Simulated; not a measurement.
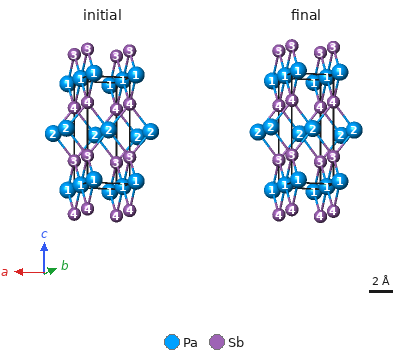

The structure of solid PaSb (built on the PtS type) before (left) and after (right) a relaxation, at one scale.

A ball-and-stick model of the cell of the calculation, seen from a free direction.

Case: volume × 0.980.

The calculation used DFT PBE, scalar-relativistic, plane waves, PAW.

Input
```yaml
crystal:
  lattice:
    - [3.8463485029, 0.0, 0.0]
    - [0.0, 3.8463556337, 0.0]
    - [0.0, 0.0, 9.340834644]
  atoms:
    - { symbol: Pa, position: [0.0, 0.5, 0.0], spin: 0.9 }
    - { symbol: Pa, position: [0.5, 0.0, 0.5], spin: -0.9 }
    - { symbol: Sb, position: [0.0, 0.0, 0.2499977657] }
    - { symbol: Sb, position: [0.0, 0.0, 0.7500022343] }
basis:
  ecutwfc: 420
  ecutrho_ratio: 4
kpoints:
  mp_grid: { grid: [8, 8, 4] }
hamiltonian:
  xc: pbe
scf:
  occupations: { method: gaussian, width: 0.05 }
output:
  forces: true
  stress: true
  eigenvalues: true
  populations: true
magnetization:
  spin_polarized: true
relax:
  f_tol: 0.01
  max_steps: 40
  cell: { stress_tol: 0.1, fix: [volume] }
```

Command:
```bash
dft run input.yaml --threads 2 --pin off --max-ram 3072MiB --backend cpu --events-out ev --progress --plain --runs-dir out
```

Question: Describe what moved and what it gained.

Answer: The run was cut off at its time limit before the relaxation converged, so the last structure is only a point on the way. The atoms keep their places relative to the cell (all moves are under 0.005 Å). The drawn cell changes at constant volume: a = b 3.846 → 3.795 Å (−1.3 %), c 9.341 → 9.594 Å (+2.7 %). Near-neighbour distances that change, for instance: Pa1–Sb3 3.025 → 3.057 Å. Bond angles that change, for instance: Sb3–Pa1–Sb3 78.9° → 76.7°, Pa1–Sb3–Pa1 78.9° → 76.7°, Sb3–Pa1–Sb4 101.1° → 103.3°. The space group stays P4_2/mmc (No. 131). Over 2 geometry steps the energy falls by 3.7 meV per atom. The largest force component goes from 0.00021 to 0.013 eV/Å. The pressure goes from 1.05 to −0.24 GPa.

Run time: the PBE fixed-volume relaxation behind this (4 atoms in its input) was stopped at its time limit after 2.1 min of wall time on 2 threads of Arm Neoverse V2, with a peak memory of 0.94 GiB. The host was shared, and the program was a development build.
